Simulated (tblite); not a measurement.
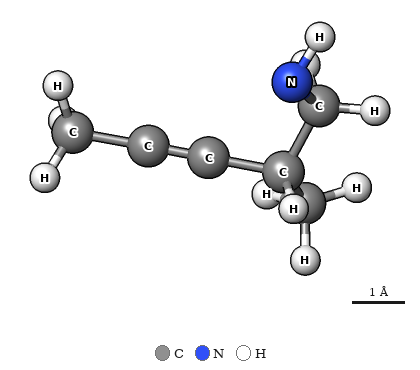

Figure 1. The structure as given in the input (ball-and-stick view, seen at a tilt). Bond lengths as drawn: C–C 1.19 to 1.51 Å, C–H 1.10 to 1.13 Å, C–N 1.47 Å and H–N 1.06 Å.

# Geometry relaxation of C6H10N

The run: geometry relaxation of C6H10N, multiplicity 2, SMILES CC#C[C@@H](C)C[NH]. Method and program: GFN2-xTB geometry optimisation, gas phase (tblite 0.8.0).

It belongs to a series of runs on one base structure; here: H added to sp2 C.

**Log**
```
step      E/eV     max force
  0    -563.05080    2.655
  1    -563.24492    4.345
  2    -563.28122    3.484
  3    -563.38632    0.450
  4    -563.40838    0.387
  5    -563.44611    0.244
  6    -563.45275    0.217
  7    -563.46248    0.205
  8    -563.46632    0.193
  9    -563.46998    0.128
 10    -563.47310    0.130
 11    -563.47672    0.152
 12    -563.48019    0.164
 13    -563.48398    0.158
 14    -563.48788    0.169
 15    -563.49145    0.121
 16    -563.49445    0.152
 17    -563.49743    0.156
 18    -563.50088    0.140
 19    -563.50464    0.151
 20    -563.50822    0.131
 21    -563.51139    0.136
 22    -563.51439    0.125
 23    -563.51746    0.129
 24    -563.52012    0.139
 25    -563.52211    0.124
 26    -563.52394    0.102
 27    -563.52613    0.136
 28    -563.52823    0.170
 29    -563.53085    0.151
 30    -563.53392    0.123
 31    -563.54079    0.250
 32    -563.54815    0.370
 33    -563.56117    0.508
 34    -563.57552    0.291
 35    -563.54774    1.277
 36    -563.59081    0.202
 37    -563.59540    0.149
 38    -563.59366    0.747
 39    -563.60399    0.139
 40    -563.60670    0.158
 41    -563.61175    0.305
 42    -563.61385    0.145
 43    -563.61587    0.089
 44    -563.61747    0.074
 45    -563.61928    0.082
 46    -563.62010    0.063
 47    -563.62071    0.066
 48    -563.62108    0.052
 49    -563.62139    0.067
 50    -563.62174    0.041
 51    -563.62201    0.042
 52    -563.62219    0.035
 53    -563.62230    0.032
 54    -563.62244    0.030
 55    -563.62260    0.029
 56    -563.62275    0.029
 57    -563.62291    0.029
 58    -563.62311    0.050
 59    -563.62342    0.052
 60    -563.62389    0.098
 61    -563.62462    0.061
 62    -563.62527    0.218
 63    -563.62728    0.071
 64    -563.62804    0.298
 65    -563.63032    0.073
 66    -563.63170    0.118
 67    -563.63330    0.154
 68    -563.63470    0.106
 69    -563.63636    0.125
 70    -563.63847    0.141
 71    -563.64074    0.067
 72    -563.64129    0.204
 73    -563.64234    0.091
 74    -563.64339    0.078
 75    -563.64491    0.115
 76    -563.64603    0.147
 77    -563.64740    0.146
 78    -563.64847    0.139
 79    -563.64957    0.088
 80    -563.65007    0.227
 81    -563.65171    0.085
 82    -563.65334    0.079
 83    -563.65621    0.167
 84    -563.65726    0.077
 85    -563.65831    0.092
 86    -563.65954    0.165
 87    -563.66017    0.131
 88    -563.66164    0.151
 89    -563.66305    0.103
 90    -563.66442    0.115
 91    -563.66603    0.118
 92    -563.66713    0.217
 93    -563.66947    0.097
 94    -563.67107    0.075
 95    -563.67238    0.094
 96    -563.67278    0.073
 97    -563.67325    0.060
 98    -563.67412    0.043
 99    -563.67451    0.046
100    -563.67494    0.035
101    -563.67509    0.023
102    -563.67517    0.018
103    -563.67522    0.012
104    -563.67527    0.022
105    -563.67529    0.068
106    -563.67534    0.020
107    -563.67540    0.035
108    -563.67553    0.068
109    -563.67570    0.080
110    -563.67598    0.064
111    -563.67622    0.029
112    -563.67636    0.015
113    -563.67641    0.014
114    -563.67643    0.014
115    -563.67646    0.011
116    -563.67649    0.012
117    -563.67650    0.008
```

**Trajectory as extended XYZ (Å, eV, eV/Å), 6 of the 118 frames kept, from step=0 to step=117**
```
17
Properties=species:S:1:pos:R:3:forces:R:3 step=0 energy=-563.05080
C     3.1444   -0.0547    0.5354   -1.2650  -0.1690  -0.5060
C     1.6576    0.0730    0.4232    2.0070  -0.4340   0.3590
C     0.4716    0.1708    0.3601   -1.3620   0.0260   0.2390
C    -1.0015    0.3160    0.2506    0.9210  -1.0150   1.6870
C    -1.2870    1.5839   -0.4489   -0.4200   2.5570  -0.5780
C    -1.5354   -0.9323   -0.3992    0.8330  -2.1640   0.5740
N    -1.1710   -2.0926    0.4218   -1.0400   0.2090  -1.6140
H     3.4683    0.4040    1.4817    0.0120  -0.1300  -0.5780
H     3.4709   -1.1139    0.4837   -0.4010   0.5660   0.2270
H     3.5366    0.4344   -0.3670    0.2270   0.1120   0.5250
H    -1.4502    0.3287    1.2921    0.5730   0.0040  -0.8130
H    -0.4018    1.9747   -1.0141   -0.7790  -0.4610   0.2980
H    -2.1589    1.5562   -1.1386    0.5450  -0.0990   0.4830
H    -1.4976    2.3469    0.3438    0.0560  -0.3060  -0.8610
H    -1.0251   -1.0875   -1.3830   -0.5990   0.1630   0.2170
H    -2.6307   -0.9639   -0.4940    0.1000   0.3170  -0.3730
H    -1.5973   -2.9317   -0.0586    0.5920   0.8240   0.7150
17
Properties=species:S:1:pos:R:3:forces:R:3 step=23 energy=-563.51746
C     3.1408   -0.0475    0.5278    0.0130   0.0040   0.0100
C     1.7026    0.0908    0.4731    0.0090   0.0230   0.0170
C     0.5093    0.1972    0.4571   -0.1280   0.0150   0.0040
C    -0.9369    0.3006    0.3451   -0.0760   0.0060  -0.0960
C    -1.3271    1.5612   -0.4412    0.0050   0.0560  -0.0100
C    -1.4774   -0.9456   -0.3782   -0.0470  -0.1080  -0.0160
N    -1.3690   -2.1004    0.3894    0.0020  -0.0550   0.0250
H     3.5366    0.3962    1.4393   -0.0320   0.0010   0.0800
H     3.4007   -1.1038    0.5055    0.0510  -0.0480   0.0050
H     3.6029    0.4510   -0.3215    0.0040   0.0180  -0.0970
H    -1.3773    0.3174    1.3475    0.0390  -0.0020  -0.0140
H    -0.5530    1.8112   -1.1625    0.0170   0.0010  -0.0360
H    -2.2582    1.4141   -0.9870   -0.0200  -0.0070   0.0740
H    -1.4596    2.4071    0.2242    0.0710   0.0820   0.0570
H    -1.0243   -1.0274   -1.3851    0.0440  -0.0330  -0.0040
H    -2.5572   -0.7788   -0.5772   -0.0060   0.0550  -0.0250
H    -1.5600   -2.9313   -0.1673    0.0530  -0.0090   0.0250
17
Properties=species:S:1:pos:R:3:forces:R:3 step=47 energy=-563.62071
C     3.1123   -0.0339    0.5495   -0.0130  -0.0010   0.0030
C     1.6712    0.0639    0.4620   -0.0130  -0.0240  -0.0070
C     0.4747    0.1607    0.4248    0.0150  -0.0270   0.0040
C    -0.9635    0.2666    0.3026    0.0120   0.0150  -0.0020
C    -1.3364    1.5727   -0.3982   -0.0140   0.0350  -0.0160
C    -1.4905   -0.9775   -0.4989   -0.0100   0.0250  -0.0060
N    -1.6639   -2.0624    0.3508    0.0320  -0.0470  -0.0320
H     3.4589    0.4255    1.4753    0.0080   0.0070  -0.0150
H     3.4185   -1.0804    0.5434   -0.0280   0.0060   0.0000
H     3.5765    0.4733   -0.2969   -0.0150   0.0050   0.0220
H    -1.4245    0.2208    1.2947    0.0250   0.0070  -0.0200
H    -0.9274    1.5955   -1.4076   -0.0040  -0.0090   0.0280
H    -2.4180    1.6849   -0.4565    0.0290  -0.0090   0.0170
H    -0.9280    2.4181    0.1544   -0.0180  -0.0370  -0.0220
H    -0.8607   -1.1344   -1.3904    0.0120  -0.0260   0.0280
H    -2.4937   -0.6697   -0.8392   -0.0210   0.0150   0.0080
H    -1.2127   -2.9117    0.0191    0.0050   0.0650   0.0110
17
Properties=species:S:1:pos:R:3:forces:R:3 step=70 energy=-563.63847
C     3.0941   -0.0874    0.5642   -0.0250   0.0140  -0.0020
C     1.6503   -0.0305    0.4802    0.0590   0.0580  -0.0380
C     0.4598    0.0973    0.3858   -0.0440   0.0120   0.0830
C    -0.9730    0.2471    0.2805    0.0170   0.0280   0.0080
C    -1.3329    1.5622   -0.4054    0.0070   0.0130  -0.0120
C    -1.5902   -0.9581   -0.5462   -0.0030   0.0070   0.0290
N    -1.6607   -2.1050    0.2282    0.1000  -0.0980  -0.0160
H     3.4361    0.3927    1.4821   -0.0440  -0.0290  -0.0010
H     3.4385   -1.1222    0.5617   -0.0320   0.0370  -0.0250
H     3.5278    0.4423   -0.2854    0.0180  -0.0660   0.0090
H    -1.4238    0.2131    1.2770    0.0060  -0.0270   0.0250
H    -0.9089    1.5972   -1.4055    0.0270   0.0220  -0.0400
H    -2.4119    1.6708   -0.4800   -0.0220   0.0070   0.0160
H    -0.9392    2.3983    0.1692    0.0240  -0.0040   0.0000
H    -0.9801   -1.0373   -1.4613   -0.0360  -0.0210  -0.0040
H    -2.6137   -0.6479   -0.7907    0.0280  -0.0510  -0.0220
H    -0.7792   -2.6208    0.2347   -0.0810   0.0960  -0.0080
17
Properties=species:S:1:pos:R:3:forces:R:3 step=94 energy=-563.67107
C     3.0490   -0.1691    0.5594   -0.0150   0.0070   0.0040
C     1.6134   -0.0215    0.4677   -0.0400  -0.0240  -0.0020
C     0.4229    0.1174    0.4127    0.0140  -0.0250   0.0000
C    -1.0139    0.2653    0.2819    0.0090   0.0090   0.0100
C    -1.3353    1.5801   -0.4279    0.0120  -0.0070   0.0010
C    -1.6206   -0.9419   -0.4998    0.0210   0.0310   0.0420
N    -1.3789   -2.2031    0.0284    0.0080  -0.0060  -0.0190
H     3.4071    0.2817    1.4847    0.0220  -0.0050  -0.0050
H     3.3173   -1.2258    0.5536    0.0020   0.0130  -0.0040
H     3.5279    0.3247   -0.2865    0.0060  -0.0140   0.0180
H    -1.4635    0.2512    1.2826   -0.0140   0.0400  -0.0120
H    -0.8062    1.6199   -1.3769   -0.0030   0.0470  -0.0590
H    -2.4015    1.6743   -0.6185   -0.0310  -0.0310   0.0340
H    -1.0147    2.4240    0.1788    0.0070   0.0030   0.0100
H    -1.1842   -0.8911   -1.5144    0.0260   0.0010  -0.0510
H    -2.7029   -0.8110   -0.6137   -0.0480  -0.0050   0.0000
H    -0.4229   -2.2632    0.3770    0.0240  -0.0350   0.0320
17
Properties=species:S:1:pos:R:3:forces:R:3 step=117 energy=-563.67650
C     3.0503   -0.1941    0.5733    0.0000  -0.0020  -0.0020
C     1.6174   -0.0256    0.4702   -0.0040  -0.0020  -0.0070
C     0.4314    0.1356    0.3925    0.0040   0.0020   0.0000
C    -1.0072    0.2778    0.2647   -0.0010  -0.0010   0.0020
C    -1.3627    1.5915   -0.4318   -0.0020  -0.0020   0.0010
C    -1.5977   -0.9350   -0.5086    0.0030   0.0020  -0.0030
N    -1.3190   -2.2029   -0.0129   -0.0060   0.0020   0.0010
H     3.4139    0.2490    1.5003   -0.0050  -0.0020   0.0000
H     3.3008   -1.2549    0.5671    0.0040   0.0000   0.0020
H     3.5453    0.2904   -0.2683   -0.0020  -0.0010   0.0010
H    -1.4495    0.2669    1.2693   -0.0020   0.0030   0.0030
H    -0.9146    1.6323   -1.4228    0.0060  -0.0010   0.0000
H    -2.4418    1.6869   -0.5323   -0.0070  -0.0020   0.0020
H    -0.9920    2.4349    0.1469    0.0010   0.0020  -0.0010
H    -1.1930   -0.8763   -1.5387    0.0040   0.0010   0.0000
H    -2.6877   -0.8357   -0.6093    0.0010  -0.0010   0.0010
H    -0.4008   -2.2289    0.4294    0.0070   0.0000   0.0010
```

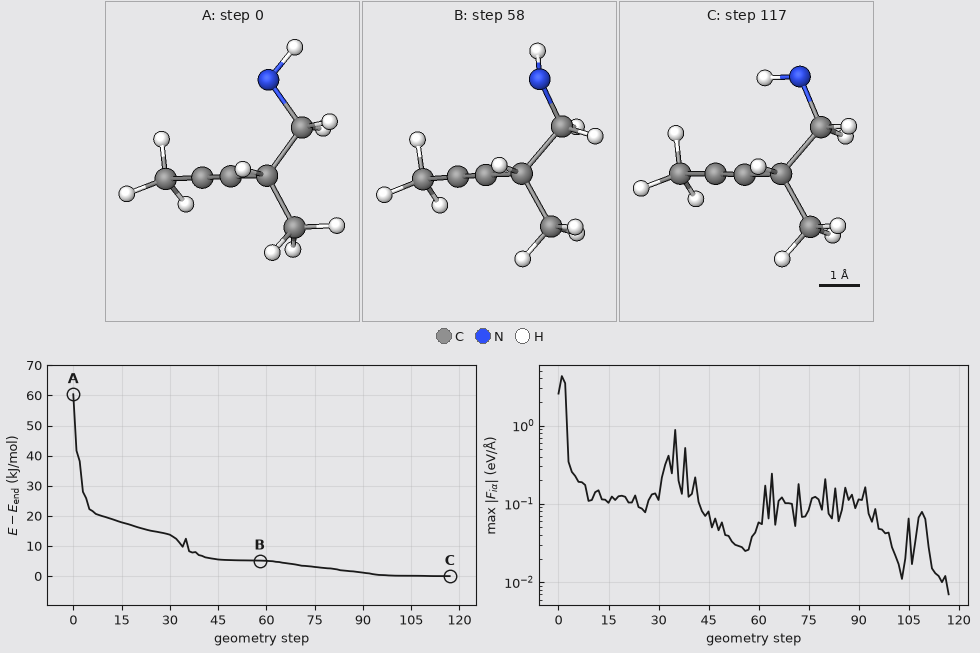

Figure 2. Frames of the relaxation (ball-and-stick view, seen at a tilt) above the curves, on which the letters mark them (steps are counted from 0).

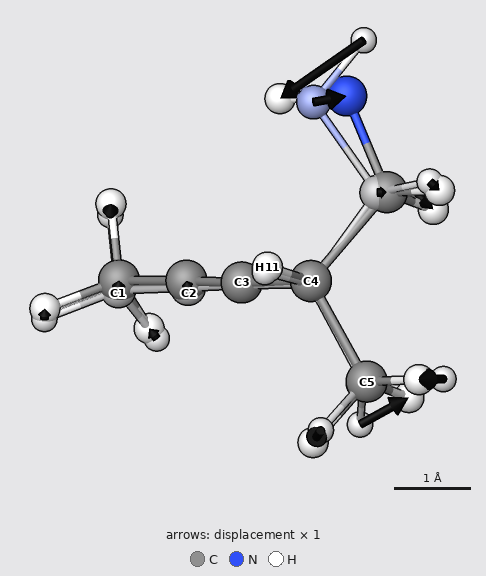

Figure 3. Start (faint) and end (solid) with the displacements as black arrows, at true length (ball-and-stick view, seen at a tilt). The two geometries are laid on each other by the best rigid fit. H17 moves most after the best rigid fit: 1.48 Å. Largest moves by element: H 1.48 Å, N 0.47 Å, C 0.16 Å. Among the contacts that change: C6–N7 1.467 → 1.390 Å, C4–C5 1.476 → 1.529 Å, C1–C2 1.496 → 1.446 Å, C4–C6 1.505 → 1.555 Å. Among the angles that change: C4–C6–N7 109.0° → 117.3°, H15–C6–H16 112.0° → 105.8°, H8–C1–H10 114.6° → 108.9°. After 117 geometry steps the energy has fallen by 60.4 kJ/mol. The largest force component goes from 2.6 to 0.007 eV/Å. (Atoms are counted from 1 in the order of the input.)

The run was set up as follows.

**Input**
```
{"job": {"kind": "relax", "xc": "GFN2-xTB", "basis": "xTB"}, "charge": 0, "multiplicity": 2}
C      3.144400    -0.054700     0.535400
C      1.657600     0.073000     0.423200
C      0.471600     0.170800     0.360100
C     -1.001500     0.316000     0.250600
C     -1.287000     1.583900    -0.448900
C     -1.535400    -0.932300    -0.399200
N     -1.171000    -2.092600     0.421800
H      3.468300     0.404000     1.481700
H      3.470900    -1.113900     0.483700
H      3.536600     0.434400    -0.367000
H     -1.450200     0.328700     1.292100
H     -0.401800     1.974700    -1.014100
H     -2.158900     1.556200    -1.138600
H     -1.497600     2.346900     0.343800
H     -1.025100    -1.087500    -1.383000
H     -2.630700    -0.963900    -0.494000
H     -1.597300    -2.931700    -0.058600
```

The first line tells a small driver script what to run in tblite; the rest is the geometry in Å.

Launched with:
```bash
OMP_NUM_THREADS=1 python <driver script> task.json out
```

**Summary**

| quantity | value |
| --- | --- |
| outcome | converged |
| total energy | −563.6765 eV |
| hardware | 1 CPU thread, shared host |
| wall time | 2 s |
| peak memory | 0.18 GiB |

Hardware: one thread of Intel Xeon at 2.5 GHz. The machine was shared with other jobs.
